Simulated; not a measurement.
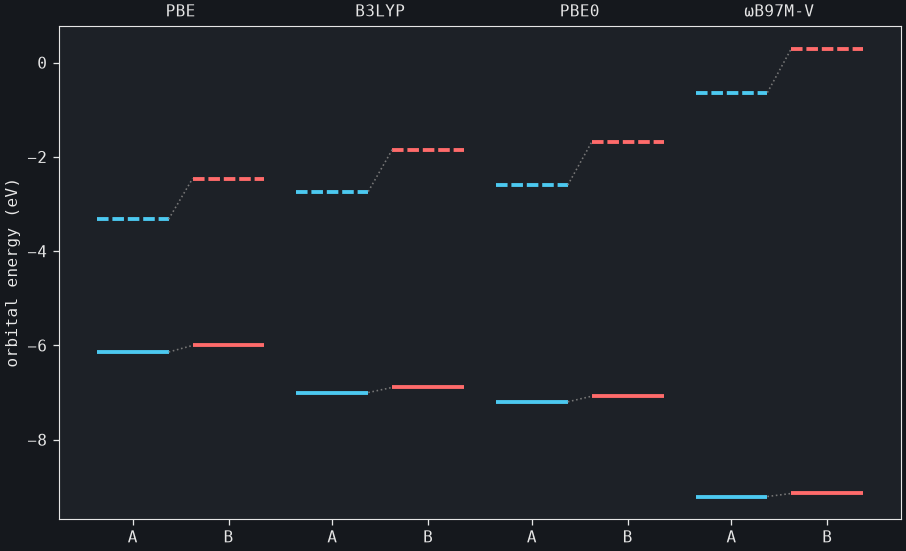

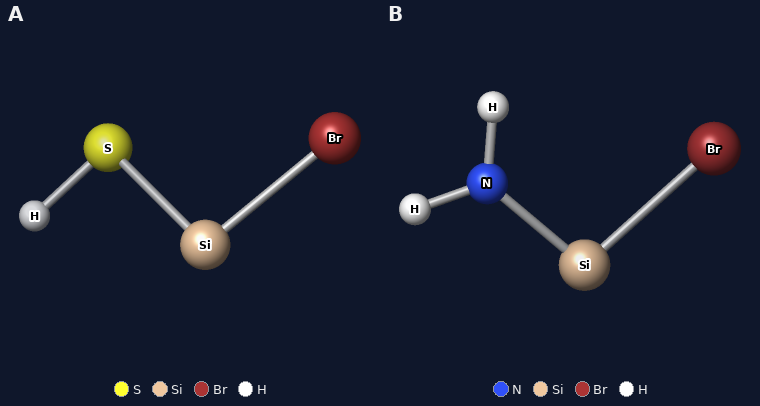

One change: A, SiHSBr (SMILES S[Si]Br), becomes B, SiNH₂Br (SMILES N[Si]Br). SH on Si is replaced by NH₂. HOMO (solid) and LUMO (dashed) computed in def2-TZVPP at PBE0-D4/def2-TZVP geometries, both minima by their frequencies, gas phase. Empty levels above zero depend strongly on the basis.

What does the change do to HOMO and LUMO?

Answer. PBE: the HOMO rises by 0.14 eV, the LUMO rises by 0.86 eV, and the separation goes from 2.82 to 3.54 eV. B3LYP: the HOMO rises by 0.11 eV, the LUMO rises by 0.89 eV, and the separation goes from 4.26 to 5.04 eV. PBE0: the HOMO rises by 0.12 eV, the LUMO rises by 0.91 eV, and the separation goes from 4.60 to 5.39 eV. ωB97M-V: the HOMO rises by 0.06 eV, the LUMO rises by 0.93 eV, and the separation goes from 8.57 to 9.44 eV.

Do the functionals agree on the effect?

Answer. They agree on the direction for both levels; the HOMO shift lies between 0.06 and 0.14 eV and the LUMO shift between 0.86 and 0.93 eV, while the separations themselves differ by up to 5.9 eV between functionals.
